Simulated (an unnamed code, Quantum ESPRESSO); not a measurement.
## W (001), bcc: a film clamped to its substrate

A thin film takes the in-plane lattice of its substrate and is free along the normal. How do the free axis and the stress follow the misfit? The strained cell has c along the film normal; unstrained it is a = 3.1347 Å, b = 3.1347 Å, c = 3.1347 Å, α = 90.00°, β = 90.00°, γ = 90.00°, with 2 atoms.

Calculated with Quantum ESPRESSO 7.5, LDA, GBRV 1.5 ultrasoft potentials, cutoff 680 eV, Fermi–Dirac smearing 0.05 eV, k-mesh 14×14×14, no spin polarisation, no spin-orbit coupling.

Relaxed positions at −3 %:

```csv
atom,x,y,z
W,0.0000,0.0000,0.0000
W,0.5000,0.5000,0.5000
```

```csv
ε∥ (%),a (Å),c (Å),ε⊥ (%),"σ (GPa, tension positive)"
−3,3.0407,3.2194,2.702,−19.50
−1,3.1033,3.1630,0.903,−6.10
1,3.1660,3.1107,−0.764,5.72
2,3.1974,3.0890,−1.459,11.51
3,3.2287,3.0674,−2.148,16.77
```

**Question.** A film of this kind shows the reflection with d = c/2 at 2θ = 57.750° (Cu Kα1, λ = 1.5406 Å). What are its in-plane strain and stress?

Least squares with y = y0 + y1 ε + y2 ε² (ε in %) gives ε⊥ = 0.047 + (−0.8098) ε + (0.0258) ε² and σ = −0.03 + (6.037) ε + (−0.148) ε² GPa. The linear terms put the ratio of free to applied strain at −0.810 and the biaxial modulus at 604 GPa.

Bragg's law gives c = 2λ/(2 sin θ) = 3.1903 Å, so ε⊥ = 1.774 %. Solving the quadratic for the root near zero gives ε∥ = −2.00 % and σ = −12.72 GPa. The run was made at −2 % and its stress is −12.66 GPa.

For a cubic crystal strained in (001), ε⊥/ε∥ = −R with R = 2C12/C11, the modulus is C11 + C12 − 2C12²/C11 = C11(1 + R/2 − R²/2), so C11 = 561 GPa and C12 = 227 GPa.

The negative ε² term means that the crystal stiffens in compression and softens in tension.

The same fit over all rows at other levels or in other programs gives the strain ratio = −0.801 with PBEsol (Quantum ESPRESSO, PseudoDojo), −0.802 with PBEsol (Quantum ESPRESSO, GBRV) and −0.802 with PBEsol (unnamed code).

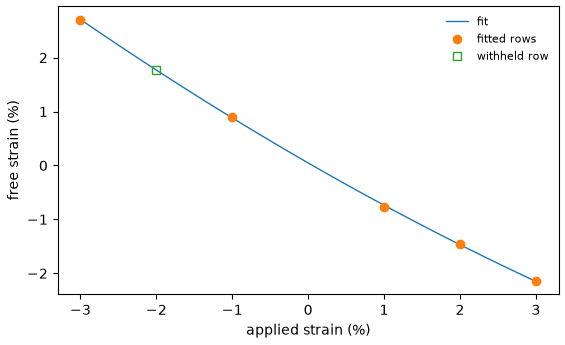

The fitted law, the rows behind it and the withheld row.

Measured cost of this study's runs, whether or not they are used above (cell relaxation, W), on shared hosts:

| program | level | atoms | k-mesh | cutoff | hardware | runs | wall time |
| --- | --- | --- | --- | --- | --- | --- | --- |
| unnamed code | PBEsol | 1 | 19×19×19 | 600 eV | 4 threads of Arm Neoverse V2 | 1 | 4.5 s |
| unnamed code | PBEsol | 2 | 14×14×14 | 600 eV | 4 threads of Arm Neoverse V2 | 7 | 9.3 to 12 s each |

[Logs are printed without paths, hosts, clocks, repeated set-up lines and the standing remarks that a program may print on its own settings, such as how far it seeks lower states.]
